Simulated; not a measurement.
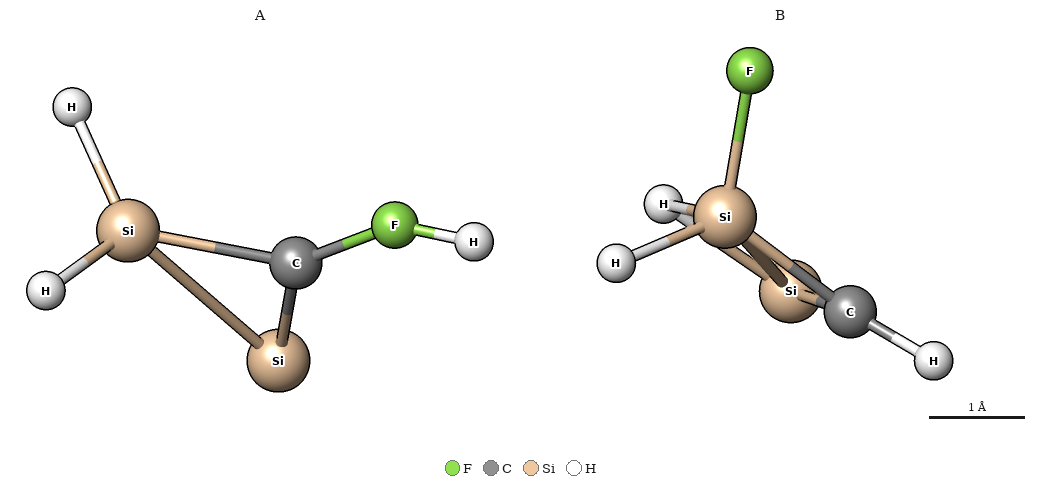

Two geometries of CH$_{3}$FSi$_{2}$, drawn at one scale. One is the start of a relaxation, the other its converged end. The picture is a ball-and-stick view, seen from a free direction.

Method: RKS PBE-D4/def2-SVP. Settings: force threshold 0.03 eV/Å; at most 250 steps.

> Which geometry has the lower energy?

Structure B is the relaxed one. Over 43 accepted moves (46 points after the start) the energy falls by 6.551 eV. The largest force component goes from 6.3 to 0.015 eV/Å. The line search rejected the trial steps at points 8, 26, 29 of the run, counted from 0. The largest move after the best rigid fit is that of the F atom, 2.42 Å. Largest moves by element: F 2.42 Å, H 1.54 Å, Si 0.99 Å, C 0.63 Å. Some distances before and after: F–H 0.910 → 3.692 Å, H–Si 3.618 → 1.819 Å, C–F 1.337 → 2.984 Å, F–Si 2.877 → 1.642 Å. New bonds form, among them: C–H (2.16 → 1.10 Å), F–Si (2.88 → 1.64 Å). Bonds break, among them: C–F (1.34 → 2.98 Å), F–H (0.91 → 3.69 Å). Among the angles between lasting bonds that change: Si–Si–H 122.7° → 45.8°, C–Si–H 122.3° → 90.4°, H–Si–H 109.5° → 103.3°. Cost: 24 s on 2 threads of AMD EPYC 9R45 96-Core, with other jobs on the host.
